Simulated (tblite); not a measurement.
**Frequency calculation, with input and output: C₂H₇BO₄Si₂**

- system: C₂H₇BO₄Si₂
- method: GFN2-xTB harmonic vibrations, gas phase (tblite 0.8.0)

It belongs to a series of runs on one base structure; here: H on C replaced by B(OH)2.

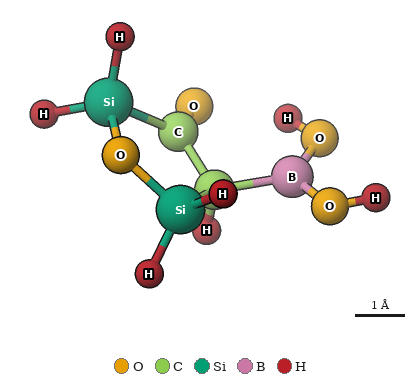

Figure 1. The structure as given in the input (ball-and-stick view, seen at a tilt).

Input file
```
{"job": {"kind": "ir", "xc": "GFN2-xTB", "basis": "xTB"}, "charge": 0, "multiplicity": 1}
O     -0.371140     2.265040    -0.026019
C     -0.658180     1.079366    -0.011087
Si    -2.341163     0.331815     0.555156
O     -1.924666    -1.237836     0.396059
Si    -0.416344    -1.698638    -0.090147
C      0.339242     0.016571    -0.402504
B      1.751738     0.305073     0.320742
O      2.150488     1.546028     0.657263
O      2.538299    -0.762326     0.579892
H     -2.624088     0.599782     1.958157
H     -3.417603     0.622831    -0.381531
H      0.142156    -2.439368     1.031117
H     -0.597249    -2.468868    -1.318184
H      0.552052     0.164228    -1.465788
H      1.497045     2.230278     0.452173
H      3.371814    -0.545031     1.000773
```

The first line tells a small driver script what to run in tblite; the rest is the geometry in Å.

Hardware: 1 CPU thread, shared host.

Launch command:
```bash
OMP_NUM_THREADS=1 python <driver script> task.json out
```

Output
```
mode    cm-1     km/mol
  1      21.6      1.44
  2      72.0      0.26
  3     110.5      6.78
  4     142.0      8.49
  5     197.9      4.86
  6     313.1     14.71
  7     328.9      4.52
  8     353.8      6.09
  9     375.8     18.04
 10     393.0     19.85
 11     412.4      5.23
 12     476.4      5.03
 13     513.0     31.98
 14     543.8      7.97
 15     564.0     35.19
 16     581.8     88.64
 17     611.5    195.22
 18     623.0     53.80
 19     646.3     23.52
 20     658.4      5.11
 21     734.5     49.49
 22     750.1    291.09
 23     753.4    399.43
 24     767.2    356.41
 25     794.6    140.86
 26     883.7     13.19
 27     933.0    218.10
 28     954.3    174.68
 29     980.3    136.61
 30    1008.1    155.24
 31    1064.2    206.72
 32    1099.4     20.60
 33    1223.5    549.99
 34    1307.9    376.55
 35    1680.4    295.75
 36    2278.8    268.08
 37    2312.4    407.22
 38    2322.3    141.34
 39    2334.1    299.98
 40    2919.5      7.77
 41    3397.5    104.93
 42    3601.1     15.42
```

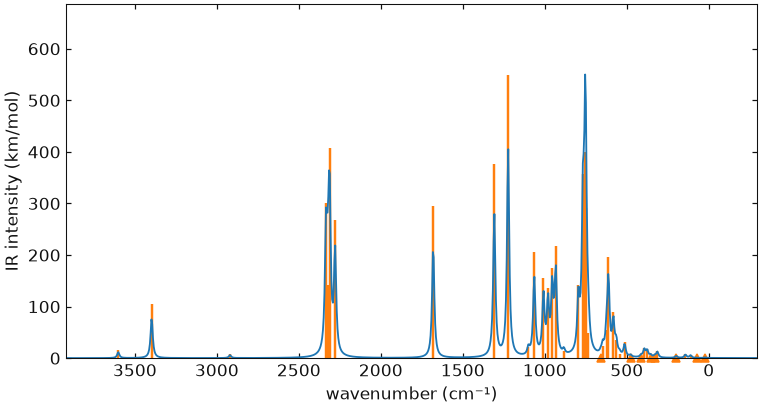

Figure 2. Harmonic infrared spectrum, unscaled: sticks (degenerate modes added up, dark ones marked on the axis) with a Lorentzian envelope of 16 cm⁻¹ full width, scaled to the tallest stick. 42 modes from 22 to 3601 cm⁻¹, none imaginary. The strongest line is at 1224 cm⁻¹ (550 km/mol).

Results in brief

```csv
quantity,value
outcome,converged
total energy,−788.6564 eV
zero-point energy,60.0990 kcal/mol
wall time,0.6 s
peak memory,0.18 GiB
```

Hardware: one thread of Arm Neoverse V2. The machine was shared with other jobs.
